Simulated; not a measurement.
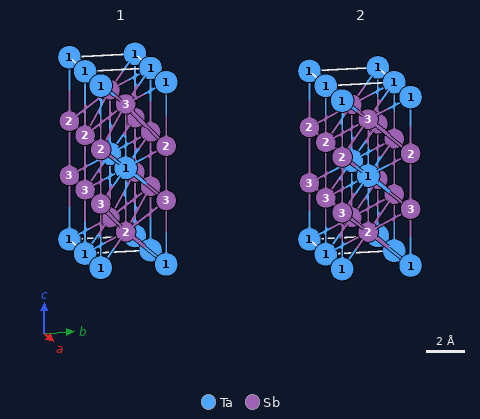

Two geometries of a crystal of TaSb2 (built on the MoSi2 (C11b)_139 type) (coarse preliminary run), drawn at one scale. One is the start of a relaxation, the other its converged end. Style: ball-and-stick. Shown: the conventional cell (2 times the calculation's cell), repeated 2 × 1 × 1 with one cell outlined, slightly off an axis. Lengths and directions refer to the drawn axes.

Level of theory: DFT PBE, scalar-relativistic, plane waves, PAW. Set-up: plane-wave cutoff 420 eV; k-point mesh 6 × 6 × 6; occupations gaussian; smearing width 0.1 eV; no spin polarisation; cell and atoms relaxed; force threshold 0.04 eV/Å; at most 70 steps.

**Which geometry has the lower energy?**

Structure 1 is the relaxed one. Case: MoSi2 (C11b) type (I4/mmm, No. 139). Over 8 accepted moves (11 points after the start) the energy falls by 30.9 meV per atom. Largest force component: 0.54 eV/Å at the start, 0.013 eV/Å at the end. Pressure: −3.67 GPa at the start and 0.01 GPa at the end. The line search rejected the trial steps at points 1, 8 of the run. At 1 point the geometry stayed and the basis and grid were re-selected for the new cell (energy shift of 0.1 meV per atom at most each time). The largest moves relative to the cell, 0.16 Å, are those of Sb2 and Sb3. Sb2 goes along −c. Ta stays in place. The volume changes by −1.0 %, with a = b 3.799 → 3.634 Å (−4.3 %), c 9.318 → 10.079 Å (+8.2 %). Near-neighbour distances that change, for instance: Ta1–Sb2 3.122 → 3.535 Å, Sb2–Sb3 3.118 → 3.275 Å, Ta1–Sb2 (another image) 3.095 → 2.978 Å, Sb2–Sb3 (another image) 3.075 → 3.010 Å. The space group stays I4/mmm (No. 139). The run took 18 s on 1 thread of Intel(R) Xeon(R) 6975P-C (Granite Rapids), with other jobs on the host, peak memory 0.41 GiB.
